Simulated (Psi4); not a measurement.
# Single-point calculation of CF3

System: CF3, multiplicity 2, SMILES F[C](F)F.
Method: SOS-MP2/6-311G(2df,2pd), UHF, ZORA (Psi4 1.11).

The geometry comes from this level: PBE0-D4/def2-TZVP.

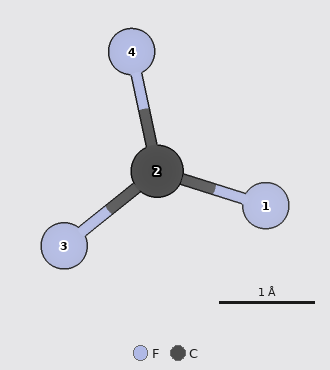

Figure 1. The structure as given in the input (ball-and-stick view, seen on its broad side; atoms are numbered from 1 in the order of the input). Bond lengths as drawn: C–F 1.31 Å.

**Input file (calc.in)**
```
memory 1600 MB

molecule mol {
  0 2
  F
  C 1 r2
  F 2 r3 1 a3
  F 2 r4 3 a4 1 d4

  r2 = 1.312738
  r3 = 1.31262
  a3 = 111.41281
  r4 = 1.312721
  a4 = 111.39411
  d4 = 125.06173
}

set {
  basis 6-311G(2df,2pd)
  reference uhf
  scf_type pk
  freeze_core true
  mp2_type conv
  relativistic zora
}

result, w = energy('sos-mp2', return_wfn=True)
```

Command:
```bash
psi4 -n 1 calc.in calc.out
```

**What the program printed**
```
Psi4 1.11 release

Relativistic analytic gradients are not implemented yet, re-routing to finite differences.

   => Loading Basis Set <=

    Name: 6-311G(2DF,2PD)
    Role: ORBITAL
    Keyword: BASIS

         ---------------------------------------------------------
                                   SCF
                              UHF Reference
                        1 Threads,   1525 MiB Core
         ---------------------------------------------------------

  ==> Geometry <==

    Molecular point group: c1
    Full point group: C1

    Geometry (in Angstrom), charge = 0, multiplicity = 2:

       Center              X                  Y                   Z               Mass
    ------------   -----------------  -----------------  -----------------  -----------------
         F            0.275486498150     0.143151024325    -1.215077239683    18.998403162730
         C            0.275486498150     0.143151024325     0.097660760317    12.000000000000
         F            0.275486498150    -1.078864349314     0.576878551086    18.998403162730
         F           -0.724979092997     0.845294552570     0.576513024084    18.998403162730

  Running in c1 symmetry.

  Rotational constants: A =      0.36476  B =      0.36467  C =      0.18864 [cm^-1]
  Rotational constants: A =  10935.35600  B =  10932.45015  C =   5655.21119 [MHz]
  Nuclear repulsion =  124.596028103580508

  Charge       = 0
  Multiplicity = 2
  Electrons    = 33
  Nalpha       = 17
  Nbeta        = 16

  ==> Algorithm <==

  SCF Algorithm Type is PK.
  DIIS enabled.
  MOM disabled.
  Fractional occupation disabled.
  Guess Type is SAD.
  Energy threshold   = 1.00e-08
  Density threshold  = 1.00e-08
  Integral threshold = 1.00e-12

  ==> Primary Basis <==

  Basis Set: 6-311G(2DF,2PD)
    Blend: 6-311G(2DF,2PD)
    Number of shells: 40
    Number of basis functions: 120
    Number of Cartesian functions: 140
    Spherical Harmonics?: true
    Max angular momentum: 3

  ==> Integral Setup <==

  Using in-core PK algorithm.
   Calculation information:
      Number of atoms:                   4
      Number of AO shells:              40
      Number of primitives:             76
      Number of atomic orbitals:       140
      Number of basis functions:       120

      Integral cutoff                 1.00e-12
      Number of threads:                 1

  Performing in-core PK
  Using 52714860 doubles for integral storage.
  We computed 296996 shell quartets total.
  Whereas there are 336610 unique shell quartets.

  ==> DiskJK: Disk-Based J/K Matrices <==

    J tasked:                  Yes
    K tasked:                  Yes
    wK tasked:                  No
    Memory [MiB]:             1144
    Schwarz Cutoff:          1E-12

 OEINTS: Using relativistic (ZORA) kinetic integrals.

        ____  ____  ___  ___
       /_  / / __ \/ _ \/ _ |
        / /_/ /_/ / , _/ __ |
       /___/\____/_/|_/_/ |_|
      ========================

  ==> ZORA Details <==
    Total number of grid points: 947165
    Total number of batches: 6265
    Using 1 thread(s)

  Minimum eigenvalue in the overlap matrix is 9.4503064349E-03.
  Reciprocal condition number of the overlap matrix is 2.3912099449E-03.
    Using symmetric orthogonalization.

  ==> Pre-Iterations <==

  SCF Guess: Superposition of Atomic Densities via on-the-fly atomic UHF (no occupation information).

   -------------------------
    Irrep   Nso     Nmo
   -------------------------
     A        120     120
   -------------------------
    Total     120     120
   -------------------------

  ==> Iterations <==

                        Total Energy        Delta E     RMS |[F,P]|

   @UHF iter SAD:  -336.06834325836473   -3.36068e+02   0.00000e+00
   @UHF iter   1:  -336.57310755105675   -5.04764e-01   4.10136e-03 DIIS/ADIIS
   @UHF iter   2:  -336.63961981224929   -6.65123e-02   2.42371e-03 DIIS/ADIIS
   @UHF iter   3:  -336.66423830710539   -2.46185e-02   3.68382e-04 DIIS/ADIIS
   @UHF iter   4:  -336.66561789795020   -1.37959e-03   1.06201e-04 DIIS/ADIIS
   @UHF iter   5:  -336.66577510418921   -1.57206e-04   3.36859e-05 DIIS
   @UHF iter   6:  -336.66579934347550   -2.42393e-05   1.33557e-05 DIIS
   @UHF iter   7:  -336.66580343199615   -4.08852e-06   4.53205e-06 DIIS
   @UHF iter   8:  -336.66580386777508   -4.35779e-07   1.26931e-06 DIIS
   @UHF iter   9:  -336.66580389679729   -2.90222e-08   3.37409e-07 DIIS
   @UHF iter  10:  -336.66580389861343   -1.81615e-09   1.10125e-07 DIIS
   @UHF iter  11:  -336.66580389878504   -1.71610e-10   4.91045e-08 DIIS
   @UHF iter  12:  -336.66580389881011   -2.50679e-11   1.83766e-08 DIIS
   @UHF iter  13:  -336.66580389881517   -5.05906e-12   4.75239e-09 DIIS
  Energy and wave function converged.

  ==> Post-Iterations <==

   @Spin Contamination Metric:   4.284962613E-03
   @S^2 Expected:                7.500000000E-01
   @S^2 Observed:                7.542849626E-01
   @S   Expected:                5.000000000E-01
   @S   Observed:                5.000000000E-01

    Orbital Energies [Eh]
    ---------------------

    Alpha Occupied:

       1A    -26.411705     2A    -26.411666     3A    -26.411638
       4A    -11.524885     5A     -1.765115     6A     -1.671097
       7A     -1.671032     8A     -0.995651     9A     -0.853815
      10A     -0.853785    11A     -0.846417    12A     -0.738619
      13A     -0.738589    14A     -0.692139    15A     -0.692107
      16A     -0.672737    17A     -0.476281

    Alpha Virtual:

      18A      0.344819    19A      0.344880    20A      0.366067
      21A      0.480596    22A      0.538768    23A      0.553478
      24A      0.553545    25A      0.914572    26A      0.933066
      27A      0.933093    28A      1.036317    29A      1.036377
      30A      1.189617    31A      1.189694    32A      1.203373
      33A      1.303472    34A      1.303542    35A      1.334839
      36A      1.345178    37A      1.476469    38A      1.476488
      39A      1.904700    40A      1.904717    41A      2.061788
      42A      2.164899    43A      2.211029    44A      2.221086
      45A      2.221140    46A      2.312418    47A      2.312586
      48A      2.419275    49A      2.476555    50A      2.476594
      51A      2.613080    52A      2.740678    53A      2.740826
      54A      2.830402    55A      2.899344    56A      2.899370
      57A      3.082881    58A      3.515655    59A      3.515710
      60A      3.607329    61A      3.653502    62A      3.653626
      63A      3.761512    64A      3.811114    65A      3.811219
      66A      3.939133    67A      4.008778    68A      4.008853
      69A      4.109635    70A      4.399052    71A      4.399104
      72A      6.636202    73A      6.636207    74A      6.711849
      75A      6.776240    76A      6.781042    77A      6.781055
      78A      6.939761    79A      7.060971    80A      7.076547
      81A      7.076568    82A      7.088985    83A      7.088999
      84A      7.090139    85A      7.094012    86A      7.094025
      87A      7.105335    88A      7.167453    89A      7.167490
      90A      7.251627    91A      7.268499    92A      7.268533
      93A      7.480058    94A      7.480220    95A      7.534968
      96A      7.727273    97A      7.727490    98A      7.815975
      99A      8.123161   100A      8.321194   101A      8.321432
     102A      9.648872   103A      9.648912   104A      9.665407
     105A      9.732738   106A      9.732771   107A      9.749631
     108A     10.036747   109A     10.067379   110A     10.067437
     111A     10.120637   112A     10.225019   113A     10.311990
     114A     10.312075   115A     10.523777   116A     10.523791
     117A     25.417788   118A     68.231214   119A     68.231264
     120A     68.301290

    Beta Occupied:

       1A    -26.406472     2A    -26.406435     3A    -26.406400
       4A    -11.493837     5A     -1.746670     6A     -1.656551
       7A     -1.656488     8A     -0.956240     9A     -0.840023
      10A     -0.839998    11A     -0.771980    12A     -0.710960
      13A     -0.710932    14A     -0.682122    15A     -0.682088
      16A     -0.668809

    Beta Virtual:

      17A      0.112803    18A      0.376559    19A      0.377627
      20A      0.377674    21A      0.557469    22A      0.581150
      23A      0.584669    24A      0.584752    25A      0.949628
      26A      0.950140    27A      0.950157    28A      1.053093
      29A      1.053160    30A      1.195295    31A      1.195371
      32A      1.214720    33A      1.317295    34A      1.317366
      35A      1.346586    36A      1.346706    37A      1.481171
      38A      1.481189    39A      1.910159    40A      1.910175
      41A      2.067935    42A      2.190136    43A      2.214595
      44A      2.225160    45A      2.225215    46A      2.317712
      47A      2.317882    48A      2.419637    49A      2.493246
      50A      2.493284    51A      2.665577    52A      2.764098
      53A      2.764253    54A      2.866021    55A      2.914522
      56A      2.914547    57A      3.126492    58A      3.573089
      59A      3.573137    60A      3.636805    61A      3.662146
      62A      3.662273    63A      3.820143    64A      3.827319
      65A      3.827421    66A      3.950120    67A      4.030248
      68A      4.030324    69A      4.117287    70A      4.413640
      71A      4.413688    72A      6.643276    73A      6.643283
      74A      6.723488    75A      6.778649    76A      6.789705
      77A      6.789720    78A      6.945485    79A      7.062586
      80A      7.078162    81A      7.078183    82A      7.093155
      83A      7.093162    84A      7.094141    85A      7.098522
      86A      7.098529    87A      7.108986    88A      7.171657
      89A      7.171695    90A      7.254742    91A      7.273931
      92A      7.273965    93A      7.482407    94A      7.482569
      95A      7.541578    96A      7.734549    97A      7.734766
      98A      7.823648    99A      8.129453   100A      8.326930
     101A      8.327168   102A      9.657364   103A      9.657404
     104A      9.672872   105A      9.741919   106A      9.741953
     107A      9.759878   108A     10.041623   109A     10.076063
     110A     10.076121   111A     10.131228   112A     10.230016
     113A     10.316997   114A     10.317083   115A     10.529962
     116A     10.529978   117A     25.441397   118A     68.234389
     119A     68.234438   120A     68.304460

    Final Occupation by Irrep:
              A
    DOCC [    16 ]
    SOCC [     1 ]
    NA   [    17 ]
    NB   [    16 ]

  @UHF Final Energy:  -336.66580389881517

   => Energetics <=

    Nuclear Repulsion Energy =            124.5960281035805082
    One-Electron Energy =                -716.4603822106748794
    Two-Electron Energy =                 255.1985502082792152
    Total Energy =                       -336.6658038988151702

  UHF NO Occupations:
  HONO-2 :   15  A 1.9996354
  HONO-1 :   16  A 1.9988847
  HONO-0 :   17  A 1.0000000
  LUNO+0 :   18  A 0.0011153
  LUNO+1 :   19  A 0.0003646
  LUNO+2 :   20  A 0.0003646
  LUNO+3 :   21  A 0.0001411

Computation Completed

Properties will be evaluated at   0.000000,   0.000000,   0.000000 [a0]

Properties computed using the SCF density matrix

 Multipole Moments:

 ------------------------------------------------------------------------------------
     Multipole            Electronic (a.u.)      Nuclear  (a.u.)        Total (a.u.)
 ------------------------------------------------------------------------------------

 L = 1.  Multiply by 2.5417464519 to convert [e a0] to [Debye]
 Dipole X            :          0.0249330            0.1641494            0.1890824
 Dipole Y            :          0.0126720            0.0852969            0.0979690
 Dipole Z            :          0.0088654            0.0581914            0.0670568
 Magnitude           :                                                    0.2232637

 ------------------------------------------------------------------------------------

	total time  =         17 seconds =       0.28 minutes
 MINTS: Wrapper to libmints.

   Calculation information:
      Number of threads:                 1
      Number of atoms:                   4
      Number of AO shells:              40
      Number of SO shells:              40
      Number of primitives:             76
      Number of atomic orbitals:       140
      Number of basis functions:       120

      Number of irreps:                  1
      Integral cutoff                 1.00e-12
      Number of functions per irrep: [ 120 ]

 OEINTS: Overlap, kinetic, potential, dipole, and quadrupole integrals
         stored in file 35.

      Computing two-electron integrals...done
      Computed 18819214 non-zero two-electron integrals.
        Stored in file 33.

  Module OCC Options:
  ----------------------------------------------------------------------------
  ACTIVE                        => (empty)
  BASIS_RELATIVISTIC            => (empty)
  BENCH                         => (empty)
  CACHELEVEL                    => (empty)
  CCL_ENERGY                    => (empty)
  CC_MAXITER                    => (empty)
  CC_TYPE                       => (empty)
  CEPA_OS_SCALE                 => (empty)
  CEPA_SOS_SCALE                => (empty)
  CEPA_SS_SCALE                 => (empty)
  CEPA_TYPE                     => (empty)
  CI_TYPE                       => (empty)
  CUBEPROP_BASIS_FUNCTIONS      => (empty)
  CUBEPROP_FILEPATH             => (empty)
  CUBEPROP_ISOCONTOUR_THRESHOLD => (empty)
  CUBEPROP_ORBITALS             => (empty)
  CUBEPROP_TASKS                => (empty)
  CUBIC_BASIS_TOLERANCE         => (empty)
  CUBIC_BLOCK_MAX_POINTS        => (empty)
  CUBIC_GRID_OVERAGE            => (empty)
  CUBIC_GRID_SPACING            => (empty)
  CUTOFF                        => (empty)
  DDX                           => (empty)
  DEBUG                         => (empty)
  DERTYPE                       => (empty)
  DF_BASIS_CC                   => (empty)
  DIE_IF_NOT_CONVERGED          => (empty)
  DIIS_MAX_VECS                 => (empty)
  DIIS_MIN_VECS                 => (empty)
  DKH_ORDER                     => (empty)
  DOCC                          => (empty)
  DO_DIIS                       => (empty)
  DO_LEVEL_SHIFT                => (empty)
  DO_SCS                        => (empty)
  DO_SOS                        => (empty)
  E3_SCALE                      => (empty)
  EA_POLES                      => (empty)
  EKT_EA                        => (empty)
  EKT_IP                        => (empty)
  EP_EA_POLES                   => (empty)
  EP_IP_POLES                   => (empty)
  EP_MAXITER                    => (empty)
  EXTERNAL_POTENTIAL_SYMMETRY   => (empty)
  E_CONVERGENCE                 => 1e-06           !
  FREEZE_CORE                   => TRUE            !
  FREEZE_CORE_POLICY            => (empty)
  FROZEN_DOCC                   => (empty)
  FROZEN_UOCC                   => (empty)
  INTEGRAL_PACKAGE              => (empty)
  IP_POLES                      => (empty)
  LEVEL_SHIFT                   => (empty)
  LITERAL_CFOUR                 => (empty)
  LS_THC_BASIS_TOLERANCE        => (empty)
  LS_THC_DF                     => (empty)
  LS_THC_PRUNING_SCHEME         => (empty)
  LS_THC_RADIAL_POINTS          => (empty)
  LS_THC_SPHERICAL_POINTS       => (empty)
  LS_THC_S_EPSILON              => (empty)
  LS_THC_WEIGHTS_TOLERANCE      => (empty)
  MAT_NUM_COLUMN_PRINT          => (empty)
  MAX_MOGRAD_CONVERGENCE        => (empty)
  MAX_RADIAL_MOMENT             => (empty)
  MBIS_D_CONVERGENCE            => (empty)
  MBIS_MAXITER                  => (empty)
  MBIS_PRUNING_SCHEME           => (empty)
  MBIS_RADIAL_POINTS            => (empty)
  MBIS_SPHERICAL_POINTS         => (empty)
  MOGRAD_DAMPING                => (empty)
  MOLDEN_WITH_VIRTUAL           => (empty)
  MO_MAXITER                    => (empty)
  MO_READ                       => (empty)
  MO_STEP_MAX                   => (empty)
  MO_WRITE                      => (empty)
  MP2_OS_SCALE                  => (empty)
  MP2_SOS_SCALE                 => (empty)
  MP2_SOS_SCALE2                => (empty)
  MP2_SS_SCALE                  => (empty)
  MP2_TYPE                      => CONV            !
  MP_TYPE                       => (empty)
  NAT_ORBS                      => (empty)
  NUM_FROZEN_DOCC               => (empty)
  NUM_FROZEN_UOCC               => (empty)
  NUM_GPUS                      => (empty)
  OCC_ORBS_PRINT                => (empty)
  OEPROP                        => (empty)
  OPT_METHOD                    => (empty)
  ORBITAL_OPTIMIZER_PACKAGE     => (empty)
  ORB_OPT                       => FALSE           !
  ORB_RESP_SOLVER               => (empty)
  ORTH_TYPE                     => (empty)
  OS_SCALE                      => (empty)
  PARENT_SYMMETRY               => (empty)
  PCG_BETA_TYPE                 => (empty)
  PCG_CONVERGENCE               => (empty)
  PCG_MAXITER                   => (empty)
  PCM                           => (empty)
  PE                            => (empty)
  PRINT                         => (empty)
  PRINT_NOONS                   => (empty)
  PROPERTIES                    => (empty)
  PROPERTIES_ORIGIN             => (empty)
  PUREAM                        => (empty)
  QC_MODULE                     => (empty)
  RAS1                          => (empty)
  RAS2                          => (empty)
  RAS3                          => (empty)
  RAS4                          => (empty)
  RELATIVISTIC                  => ZORA            !
  RELAXED                       => (empty)
  REMP_A                        => (empty)
  RESTRICTED_DOCC               => (empty)
  RESTRICTED_UOCC               => (empty)
  RMS_MOGRAD_CONVERGENCE        => (empty)
  R_CONVERGENCE                 => (empty)
  SCF_TYPE                      => PK              !
  SCREENING                     => (empty)
  SCS_TYPE                      => (empty)
  SOCC                          => (empty)
  SOS_TYPE                      => (empty)
  SPIN_SCALE_TYPE               => SOS             !
  SS_SCALE                      => (empty)
  SYMMETRIZE                    => (empty)
  TPDM_ABCD_TYPE                => (empty)
  WFN                           => (empty)
  WFN_TYPE                      => OMP2            !
  WRITER_FILE_LABEL             => (empty)
  ZORA_BASIS_TOLERANCE          => (empty)
  ZORA_NR_DEBUG                 => (empty)
  ZORA_PRUNING_SCHEME           => (empty)
  ZORA_RADIAL_POINTS            => (empty)
  ZORA_SPHERICAL_POINTS         => (empty)

 ==============================================================================
 ==============================================================================
 ==============================================================================

                             MP2

 ==============================================================================
 ==============================================================================
 ==============================================================================

	MO spaces per irreps...

	IRREP   FC   AOCC  BOCC  AVIR    BVIR  FV
	==========================================
	   A     4    13    12   103    104     0
	==========================================

	Computing MP2 energy using SCF MOs (Canonical MP2)...
	==============================================================================
	Nuclear Repulsion Energy (a.u.)    :   124.59602810358051
	SCF Energy (a.u.)                  :  -336.66580389881517
	REF Energy (a.u.)                  :  -336.66580389881517
	Alpha-Alpha Contribution (a.u.)    :    -0.11917563304594
	Alpha-Beta Contribution (a.u.)     :    -0.63133642324112
	Beta-Beta Contribution (a.u.)      :    -0.11354105917625
	Scaled_SS Correlation Energy (a.u.):    -0.07757223074073
	Scaled_OS Correlation Energy (a.u.):    -0.75760370788934
	SCS-MP2 Total Energy (a.u.)        :  -337.50097983744524
	SOS-MP2 Total Energy (a.u.)        :  -337.48654124902862
	SCSN-MP2 Total Energy (a.u.)       :  -337.07538527712620
	SCS-MP2-VDW Total Energy (a.u.)    :  -337.59027286667492
	SOS-PI-MP2 Total Energy (a.u.)     :  -337.54967489135271
	MP2 Correlation Energy (a.u.)      :    -0.86405311546331
	MP2 Total Energy (a.u.)            :  -337.52985701427849
	==============================================================================

	total time  =          5 seconds =       0.08 minutes

    Psi4 run time: 0:00:23.59
```

**Results in brief**

```json
{"quantity": "outcome", "value": "converged"}
{"quantity": "total energy", "value": "−337.486541 hartree"}
{"quantity": "SCF energy", "value": "−336.665804 hartree"}
{"quantity": "MP2 energy", "value": "−337.529857 hartree"}
{"quantity": "correlation energy", "value": "−0.820737 hartree"}
{"quantity": "basis functions", "value": "120"}
{"quantity": "⟨S²⟩", "value": "0.754"}
{"quantity": "hardware", "value": "1 thread of INTEL XEON PLATINUM @ 2.10GHz (Emerald Rapids), 24 GiB of memory available, shared host"}
{"quantity": "wall time", "value": "25 s"}
{"quantity": "peak memory", "value": "1.1 GiB"}
```
